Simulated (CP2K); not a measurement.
# SiNH3F2 (SMILES N[SiH](F)F) at MNDOD

Aim: the vertical singlet–triplet gap of SiNH3F2 at MNDOD, from 2 runs. 

Program for the calculation: CP2K 2026.2.

5 further runs of the same task are left out: 5 set aside as unsound or not needed.

### Step 1. The molecule

The species is SiNH3F2 (7 atoms), meant as a singlet with charge 0. SMILES: `N[SiH](F)F`. The coordinates come from a GFN2-xTB relaxation. This is one conformer, not always the lowest.

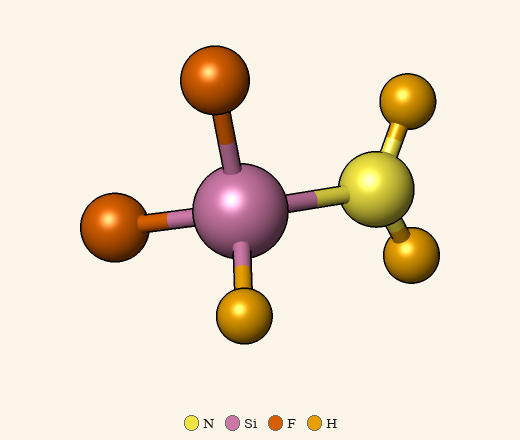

Viewed from a chosen angle; nitrogen yellow, silicon pink, fluorine orange, hydrogen amber.

### Step 2. A single-point energy at MNDOD

gas.inp reads:

```
&GLOBAL
   PROJECT_NAME gas
   RUN_TYPE ENERGY
   PRINT_LEVEL MEDIUM
&END GLOBAL

&FORCE_EVAL
   METHOD QS
   &DFT
      CHARGE 0
      MULTIPLICITY 1
      &QS
         METHOD MNDOD
         EPS_DEFAULT 1.0E-10
         &SE
            &COULOMB
               CUTOFF [angstrom] 50
               RC_RANGE [angstrom] 0
            &END COULOMB
            &EXCHANGE
               CUTOFF [angstrom] 50
               RC_RANGE [angstrom] 0
            &END EXCHANGE
         &END SE
      &END QS
      &POISSON
         PERIODIC NONE
         POISSON_SOLVER ANALYTIC
      &END POISSON
      &SCF
         SCF_GUESS ATOMIC
         EPS_SCF 1.0E-06
         MAX_SCF 80
         ADDED_MOS 4
         &DIAGONALIZATION
            ALGORITHM STANDARD
         &END DIAGONALIZATION
         &MIXING
            METHOD DIRECT_P_MIXING
            ALPHA 0.4
         &END MIXING
      &END SCF
      &PRINT
         &MOMENTS
            PERIODIC F
            REFERENCE COM
            MAX_MOMENT 1
         &END MOMENTS
         &MO ON
            ENERGIES T
            OCCUPATION_NUMBERS T
            NDIGITS 6
            &EACH
               QS_SCF 0
            &END EACH
            ADD_LAST NUMERIC
         &END MO
         &HIRSHFELD OFF
         &END HIRSHFELD
      &END PRINT
   &END DFT
   &SUBSYS
      &CELL
         ABC [angstrom] 18.5 19.2 18.6
         PERIODIC NONE
      &END CELL
      &COORD
         N     -0.503550     0.920630    -0.181980
         Si     0.410030    -0.495380     0.024460
         F      0.848110    -0.507830     1.557290
         F     -0.424020    -1.857110    -0.110500
         H     -0.958620     1.151190    -1.045790
         H     -0.921340     1.391580     0.602520
         H      1.549400    -0.603080    -0.846010
      &END COORD
      &TOPOLOGY
         &CENTER_COORDINATES
         &END CENTER_COORDINATES
      &END TOPOLOGY
   &END SUBSYS
&END FORCE_EVAL
```

On the command line:

```bash
$ OMP_NUM_THREADS=1 cp2k.psmp -i gas.inp -o gas.out
```

Log:

```text
CP2K| version string:                                       CP2K version 2026.2
 CP2K| Input file name                                                   gas.inp

 GLOBAL| Basis set file name                                           BASIS_SET
 GLOBAL| Potential file name                                           POTENTIAL
 GLOBAL| Coordinate file name                                      __STD_INPUT__
 GLOBAL| Method name                                                        CP2K
 GLOBAL| Project name                                                        gas
 GLOBAL| Run type                                                         ENERGY
 GLOBAL| FFT library                                                       FFTW3
 GLOBAL| Diagonalization library                                       ScaLAPACK
 GLOBAL| Global print level                                               MEDIUM
 GLOBAL| Total number of message passing processes                             1
 GLOBAL| Number of threads for this process                                    1
 GLOBAL| CPU model name                                                  UNKNOWN

 CELL| Volume [angstrom^3]:                                          6606.720000
 CELL| Vector a [angstrom]:      18.500     0.000     0.000   |a| =    18.500000
 CELL| Vector b [angstrom]:       0.000    19.200     0.000   |b| =    19.200000
 CELL| Vector c [angstrom]:       0.000     0.000    18.600   |c| =    18.600000
 CELL| Angle (b,c), alpha [degree]:                                    90.000000
 CELL| Angle (a,c), beta  [degree]:                                    90.000000
 CELL| Angle (a,b), gamma [degree]:                                    90.000000
 CELL| Numerically orthorhombic:                                             YES
 CELL| Periodicity                                                          NONE

 GENERATE|  Preliminary Number of Bonds generated:                             0
 GENERATE|  Achieved consistency in connectivity generation.

                                   2008 - 2015

 SEMIEMPIRICAL|                             Coulomb Integral cutoff/taper values
 SEMIEMPIRICAL| Cutoff [a.u.]                                             94.486
 SEMIEMPIRICAL| Taper  [a.u.]                                             94.486
 SEMIEMPIRICAL| Range  [a.u.]                                              0.000

 SEMIEMPIRICAL|                            Exchange Integral cutoff/taper values
 SEMIEMPIRICAL| Cutoff [a.u.]                                             94.486
 SEMIEMPIRICAL| Taper  [a.u.]                                             94.486
 SEMIEMPIRICAL| Range  [a.u.]                                              0.000

 ATOMIC KIND INFORMATION

  1. Atomic kind: N                                     Number of atoms:       1

     Orbital Basis Set                                           Nitrogen_STO-6G

       Number of orbital shell sets:                                           2
       Number of orbital shells:                                               2
       Number of primitive Cartesian functions:                               12
       Number of Cartesian basis functions:                                    4
       Number of spherical basis functions:                                    4
       Norm type:                                                              2

     AE Potential information for                                       Nitrogen
       Gaussian exponent of the core charge distribution:               3.555556
       Electronic configuration (s p d ...):                       2   3   0   0

  2. Atomic kind: Si                                    Number of atoms:       1

     Orbital Basis Set                                            Silicon_STO-6G

       Number of orbital shell sets:                                           3
       Number of orbital shells:                                               3
       Number of primitive Cartesian functions:                               18
       Number of Cartesian basis functions:                                   10
       Number of spherical basis functions:                                    9
       Norm type:                                                              2

     AE Potential information for                                        Silicon
       Gaussian exponent of the core charge distribution:               1.623245
       Electronic configuration (s p d ...):                       2   2   0   0

  3. Atomic kind: F                                     Number of atoms:       2

     Orbital Basis Set                                           Fluorine_STO-6G

       Number of orbital shell sets:                                           2
       Number of orbital shells:                                               2
       Number of primitive Cartesian functions:                               12
       Number of Cartesian basis functions:                                    4
       Number of spherical basis functions:                                    4
       Norm type:                                                              2

     AE Potential information for                                       Fluorine
       Gaussian exponent of the core charge distribution:               3.858025
       Electronic configuration (s p d ...):                       2   5   0   0

  4. Atomic kind: H                                     Number of atoms:       3

     Orbital Basis Set                                           Hydrogen_STO-6G

       Number of orbital shell sets:                                           1
       Number of orbital shells:                                               1
       Number of primitive Cartesian functions:                                6
       Number of Cartesian basis functions:                                    1
       Number of spherical basis functions:                                    1
       Norm type:                                                              2

     AE Potential information for                                       Hydrogen
       Gaussian exponent of the core charge distribution:              12.500000
       Electronic configuration (s p d ...):                       1   0   0   0

 MOLECULE KIND INFORMATION

 All atoms are their own molecule, skipping detailed information

 TOTAL NUMBERS AND MAXIMUM NUMBERS

  Total number of            - Atomic kinds:                                   4
                             - Atoms:                                          7
                             - Shell sets:                                    12
                             - Shells:                                        12
                             - Primitive Cartesian functions:                 72
                             - Cartesian basis functions:                     25
                             - Spherical basis functions:                     24

  Maximum angular momentum of the orbital basis functions:                     2

 MODULE QUICKSTEP: ATOMIC COORDINATES IN ANGSTROM

   Atom Kind Element         X             Y             Z       Z(eff)     Mass
      1    1 N     7      8.451060     10.753395      8.862270   5.0000  14.0067
      2    2 Si   14      9.364640      9.337385      9.068710   4.0000  28.0855
      3    3 F     9      9.802720      9.324935     10.601540   7.0000  18.9984
      4    3 F     9      8.530590      7.975655      8.933750   7.0000  18.9984
      5    4 H     1      7.995990     10.983955      7.998460   1.0000   1.0079
      6    4 H     1      8.033270     11.224345      9.646770   1.0000   1.0079
      7    4 H     1     10.504010      9.229685      8.198240   1.0000   1.0079

 SCF PARAMETERS         Density guess:                                    ATOMIC
                        --------------------------------------------------------
                        max_scf:                                              80
                        max_scf_history:                                       0
                        max_diis:                                              4
                        --------------------------------------------------------
                        eps_scf:                                        1.00E-06
                        eps_scf_history:                                0.00E+00
                        eps_diis:                                       1.00E-01
                        eps_eigval:                                     1.00E-05
                        --------------------------------------------------------
                        level_shift [a.u.]:                             0.000000
                        added MOs                                         4    0
                        --------------------------------------------------------
                        Mixing method:                           DIRECT_P_MIXING
                        --------------------------------------------------------
                        No outer SCF

 PW_GRID| Information for grid number                                          1
 PW_GRID| Cutoff [a.u.]                                                      1.0
 PW_GRID| spherical cutoff:                                                   NO
 PW_GRID|   Bounds   1             -7       7                Points:          15
 PW_GRID|   Bounds   2             -9       8                Points:          18
 PW_GRID|   Bounds   3             -7       7                Points:          15
 PW_GRID| Volume element (a.u.^3)   11.01         Volume (a.u.^3)     44584.3571
 PW_GRID| Grid span                                                    FULLSPACE

 POISSON| Solver                                                        ANALYTIC
 POISSON| Periodicity                                                       NONE

 Extrapolation method: initial_guess

 Number of electrons:                                                         26
 Number of occupied orbitals:                                                 13
 Number of molecular orbitals:                                                17

 Number of orbital functions:                                                 24
 Number of independent orbital functions:                                     24

 SCF WAVEFUNCTION OPTIMIZATION

  Step     Update method      Time    Convergence         Total energy    Change
  ------------------------------------------------------------------------------
     1 P_Mix/Diag. 0.40E+00    0.0     0.69173729       -42.1317523498 -4.21E+01
     2 P_Mix/Diag. 0.40E+00    0.0     0.42436485       -44.0649437967 -1.93E+00
     3 P_Mix/Diag. 0.40E+00    0.0     0.25897737       -45.4212263063 -1.36E+00
     4 P_Mix/Diag. 0.40E+00    0.0     0.15789429       -46.3113540634 -8.90E-01
     5 P_Mix/Diag. 0.40E+00    0.0     0.09633835       -46.8752537305 -5.64E-01
     6 DIIS/Diag.  0.65E-02    0.0     0.07041608       -47.2253727358 -3.50E-01
     7 DIIS/Diag.  0.59E-03    0.0     0.00095972       -47.7709269071 -5.46E-01
     8 DIIS/Diag.  0.48E-03    0.0     0.00351427       -47.7709298516 -2.94E-06
     9 DIIS/Diag.  0.14E-02    0.0     0.00266032       -47.7709069610  2.29E-05
    10 DIIS/Diag.  0.70E-04    0.0     0.00017446       -47.7709331481 -2.62E-05
    11 DIIS/Diag.  0.27E-04    0.0     0.00010786       -47.7709332260 -7.79E-08
    12 DIIS/Diag.  0.45E-05    0.0     0.00001739       -47.7709332297 -3.73E-09
    13 DIIS/Diag.  0.63E-06    0.0     0.00000141       -47.7709332298 -1.00E-10
    14 DIIS/Diag.  0.25E-06    0.0     0.00000025       -47.7709332298 -3.68E-12

  *** SCF run converged in    14 steps ***

  Core-core repulsion energy [eV]:                           1640.11515029511884
  Core Hamiltonian energy [eV]:                             -2201.50225955382393
  Two-electron integral energy [eV]:                        -1477.05218408872315
  Electronic energy [eV]:                                   -2940.02835159818551

  Total energy [eV]:                                        -1299.91320130306690

  Atomic reference energy [eV]:                              1291.48116234550321
  Heat of formation [kcal/mol]:                              -194.44745310736516

 MO| EIGENVALUES AND OCCUPATION NUMBERS
 MO|
 MO|  Index      Eigenvalue [a.u.]        Eigenvalue [eV]             Occupation
 MO|      1              -1.707598             -46.466103               2.000000
 MO|      2              -1.685499             -45.864747               2.000000
 MO|      3              -1.253194             -34.101148               2.000000
 MO|      4              -0.730306             -19.872644               2.000000
 MO|      5              -0.701773             -19.096216               2.000000
 MO|      6              -0.680651             -18.521448               2.000000
 MO|      7              -0.661129             -17.990232               2.000000
 MO|      8              -0.647781             -17.627009               2.000000
 MO|      9              -0.619636             -16.861151               2.000000
 MO|     10              -0.595996             -16.217888               2.000000
 MO|     11              -0.586233             -15.952218               2.000000
 MO|     12              -0.519786             -14.144091               2.000000
 MO|     13              -0.441529             -12.014604               2.000000
 MO|     14               0.051695               1.406687               0.000000
 MO|     15               0.108115               2.941970               0.000000
 MO|     16               0.110206               2.998871               0.000000
 MO|     17               0.138909               3.779905               0.000000
 MO| Sum:                                                              26.000000
 MO| E(Fermi):           -0.441529 a.u.        -12.014604 eV
 MO| Band gap:            0.493223 a.u.         13.421291 eV

 POPULATION ANALYSIS

  # Atom   Element   Kind        Atomic population                    Net charge
       1      N         1                 5.581355                     -0.581355
       2      Si        2                 3.024216                      0.975784
       3      F         3                 7.262729                     -0.262729
       4      F         3                 7.273595                     -0.273595
       5      H         4                 0.810664                      0.189336
       6      H         4                 0.800554                      0.199446
       7      H         4                 1.246887                     -0.246887
 # Total charge                          26.000000                      0.000000

 SE_DIPOLE| Dipole type                                             non-periodic
 SE_DIPOLE| Moment [a.u.]           0.51773926      -0.65888984       0.31084227
 SE_DIPOLE| Moment [Debye]          1.31596182      -1.67473078       0.79008216
 SE_DIPOLE| Derivative [a.u.]       0.00000000       0.00000000       0.00000000

 ENERGY| Total FORCE_EVAL ( QS ) energy [hartree]            -47.770933229838896

 MEMORY| Estimated peak process memory [MiB]                                 138

 -------------------------------------------------------------------------------
 ----                             MULTIGRID INFO                            ----
 -------------------------------------------------------------------------------
 total grid count     :          2352              cutoff [a.u.]            1.00

 -------------------------------------------------------------------------------
 -                                                                             -
 -                                T I M I N G                                  -
 -                                                                             -
 -------------------------------------------------------------------------------
 SUBROUTINE                       CALLS  ASD         SELF TIME        TOTAL TIME
                                MAXIMUM       AVERAGE  MAXIMUM  AVERAGE  MAXIMUM
 CP2K                                 1  1.0    0.004    0.004    0.040    0.040
 qs_energies                          1  2.0    0.000    0.000    0.029    0.029
 scf_env_do_scf                       1  3.0    0.000    0.000    0.027    0.027
 scf_env_do_scf_inner_loop           14  4.0    0.001    0.001    0.027    0.027
 qs_scf_new_mos                      14  5.0    0.000    0.000    0.018    0.018
 calculate_dm_sparse                 14  6.0    0.000    0.000    0.011    0.011
 cp_dbcsr_plus_fm_fm_t               14  7.0    0.000    0.000    0.011    0.011
 dbcsr_multiply_generic              14  8.0    0.001    0.001    0.008    0.008
 qs_ks_update_qs_env                 14  5.0    0.000    0.000    0.007    0.007
 rebuild_ks_matrix                   14  6.0    0.000    0.000    0.006    0.006
 build_se_fock_matrix                14  7.0    0.000    0.000    0.006    0.006
 qs_init_subsys                       1  2.0    0.001    0.001    0.005    0.005
 make_m2s                            28  9.0    0.000    0.000    0.004    0.004
 build_fock_matrix_coulomb           14  8.0    0.001    0.001    0.004    0.004
 dbcsr_finalize                     251 10.1    0.001    0.001    0.003    0.003
 -------------------------------------------------------------------------------

 -------------------------------------------------------------------------------
```

Wall time 0.43 s (1 thread of Arm Neoverse N1, shared host); peak memory 0.14 GiB.

(Part 1 of 2 ends here.)
